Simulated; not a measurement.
# Band structure of PtTe₂

A single layer of PtTe₂ with a hexagonal cell, 2.8 Å from its lowest to its highest nuclei, a = 4.027 Å in the plane. The bands below were computed with PBE and spin–orbit coupling (a plane-wave cutoff of 420 eV and 6 × 6 × 1 k-points). Dots are the computed points. Zero is the top of the valence band.

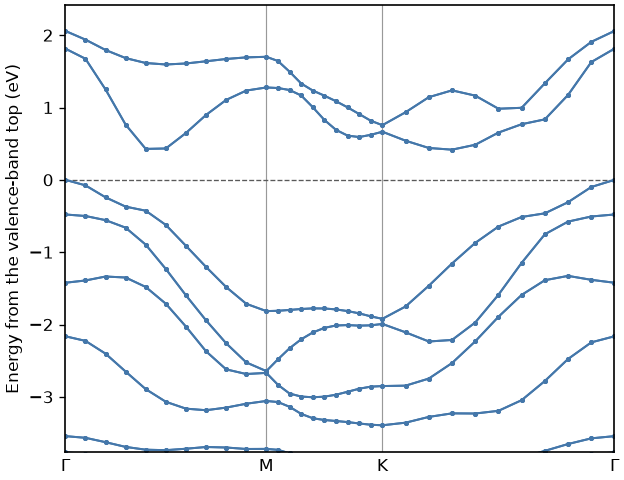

On the lines shown, the highest filled state is at Γ, the lowest empty one between K and Γ (about 30 % of the way from K). That makes an indirect gap of 0.42 eV. Vertical transitions start at 0.85 eV, between Γ and M (about 40 % of the way from Γ). Another minimum, between Γ and M (about 40 % of the way from Γ), lies only 10 meV higher. PBE as a rule gives too small a gap, so the measured one is probably larger.

The run (SCF and bands, PBE, spin-orbit, Te2Pt, 3 atoms, k-mesh 6×6×1, cutoff 420 eV) took 52 s on 4 threads of Arm Neoverse V1, shared host.
